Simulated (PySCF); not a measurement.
**SVWN5/def2-SVPD run of ClH2MgN (SMILES [NH2][Mg][Cl])**

What is the vertical ionisation energy of ClH2MgN at SVWN5/def2-SVPD? The job is set up through a Python script.

The results are computed with PySCF 2.14.0.

## Step 1: The structure to begin with

The species is ClH2MgN (5 atoms), typed as a singlet with charge 0. SMILES: `[NH2][Mg][Cl]`. The coordinates come from a PBE0-D4/def2-TZVP relaxation.

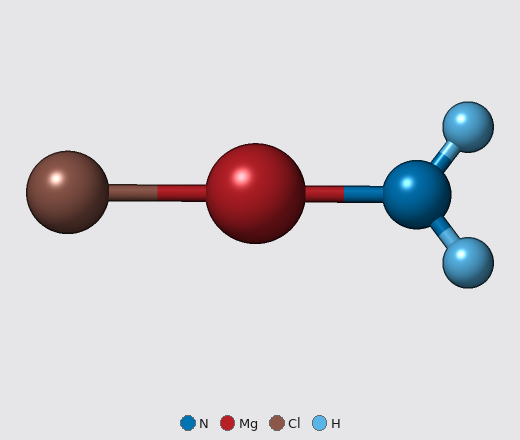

Viewed from a chosen angle; nitrogen blue, magnesium red, chlorine brown, hydrogen blue.

## Step 2: The energy at SVWN5/def2-SVPD

run.py

```python
from pyscf import gto, dft

mol = gto.M(
    atom='''
N   -0.617700   0.544600  -0.444600
Mg   0.624500  -0.561800   0.418000
Cl   2.072300  -1.850800   1.423300
H   -0.787700   1.519100  -0.248100
H   -1.241500   0.275300  -1.190000
''',
    spin=0,
    verbose=4,
    max_memory=1860,
    basis='def2-svpd',
)

myscf = dft.RKS(mol)
myscf.xc = 'svwn'
myscf.conv_tol = 1e-10
myscf.grids.level = 5
myscf.kernel()
if not myscf.converged:
    myscf = myscf.newton().run(myscf.mo_coeff, myscf.mo_occ)

e_final = myscf.e_tot
print('E(%s) = %.9f' % ('SVWN5', e_final))
```

Command:

```sh
$ OMP_NUM_THREADS=1 python run.py
```

The program printed:

```text
PySCF version 2.14.0

[... 77 lines left out ...]
converged SCF energy = -713.197353323406
E(SVWN5) = -713.197353323
```

It took 6.6 s on 1 thread of Arm Neoverse V2, shared host; peak memory 0.28 GiB.

## Step 3: The doublet cation

input.py

```python
from pyscf import gto, dft

mol = gto.M(
    atom='''
N       -0.617700       0.544600      -0.444600
Mg       0.624500      -0.561800       0.418000
Cl       2.072300      -1.850800       1.423300
H       -0.787700       1.519100      -0.248100
H       -1.241500       0.275300      -1.190000
''',
    spin=1,
    verbose=3,
    basis='def2-svpd',
    max_memory=1860,
    charge=1,
)

mf = dft.UKS(mol)
mf.xc = 'svwn'
mf.grids.level = 5
mf.conv_tol = 1e-10
mf.kernel()
if not mf.converged:
    mf = mf.newton().run(mf.mo_coeff, mf.mo_occ)

e_final = mf.e_tot
print('Final energy', e_final)
```

Command:

```sh
$ OMP_NUM_THREADS=1 python input.py
```

The program printed:

```text
WARN: HOMO -0.342587229917174 >= LUMO -0.341927230576356

WARN: HOMO -0.43317895212625 >= LUMO -0.432994419885891

WARN: HOMO -0.464418094657015 >= LUMO -0.463511327671821

WARN: HOMO -0.464703980449658 >= LUMO -0.464703655771059

WARN: HOMO -0.465348344912201 >= LUMO -0.4647149873423

SCF not converged.
SCF energy = -712.855395682551 after 50 cycles  <S^2> = 0.75260294  2S+1 = 2.0026012
converged SCF energy = -712.855395685808  <S^2> = 0.75260261  2S+1 = 2.0026009
Final energy -712.8553956858082
```

It took 26 s on 1 thread of Arm Neoverse V2, shared host; peak memory 0.31 GiB.

## Step 4: Summary of results

At SVWN5/def2-SVPD:

| quantity | value |
| --- | --- |
| singlet ClH2MgN: total energy | -713.19735 Eh |
| singlet ClH2MgN: dipole moment | 2.33 D |
| singlet ClH2MgN: HOMO energy | -5.58 eV |
| singlet ClH2MgN: LUMO energy | -2.14 eV |
| singlet ClH2MgN: HOMO–LUMO gap | 3.44 eV |
| doublet cation: total energy | -712.85540 Eh |
| doublet cation: HOMO energy (highest over α and β) | -12.71 eV |
| doublet cation: LUMO energy (lowest over α and β) | -12.68 eV |
| doublet cation: ⟨S²⟩ | 0.753 |
| vertical ionisation energy (to the doublet cation) | 9.305 eV |

Removing an electron at fixed nuclei costs 9.31 eV (215 kcal/mol). −ε(HOMO) before ionisation, 5.58 eV, is 3.72 eV below this ionisation energy.
